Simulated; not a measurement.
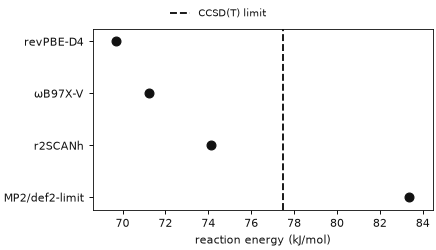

Electronic reaction energy of CH₄ClFGeO (C[O][GeH]([F])[Cl]) + C₃H₈O (CCOC) → GeH₂ClF ([F][GeH2][Cl]) + C₄H₁₀O₂ (COC(C)OC) (SMILES in brackets) at several levels (functionals in def2-TZVPP unless a basis is named), isolated molecules at PBE0-D4 triple-zeta geometries, minima by their frequencies, no zero-point or thermal terms. The line is frozen-core CCSD(T) at the basis limit (MP2 extrapolated from triple and quadruple zeta, plus CCSD(T) less MP2 in a smaller set). No dispersion term is added to r2SCANh.

**What do zero-point energy and temperature add?**

Zero-point change −4.1 kJ/mol; at 298.15 K and 1 bar the CCSD(T) limit plus thermal terms gives an enthalpy of reaction of 71.4 and a free energy of 76.2 kJ/mol (harmonic PBE0-D4 modes, ideal gas).

**Which level comes closest to the line (CCSD(T) limit), and which misses most?**

Closest r2SCANh (74.1 kJ/mol), against 77.5 kJ/mol; farthest revPBE-D4 (69.7 kJ/mol).

Known limits of this run: no scalar relativity up to krypton; outer-core shells are correlated without core-valence functions, which makes the correlated values less sure; one conformer of each flexible molecule.
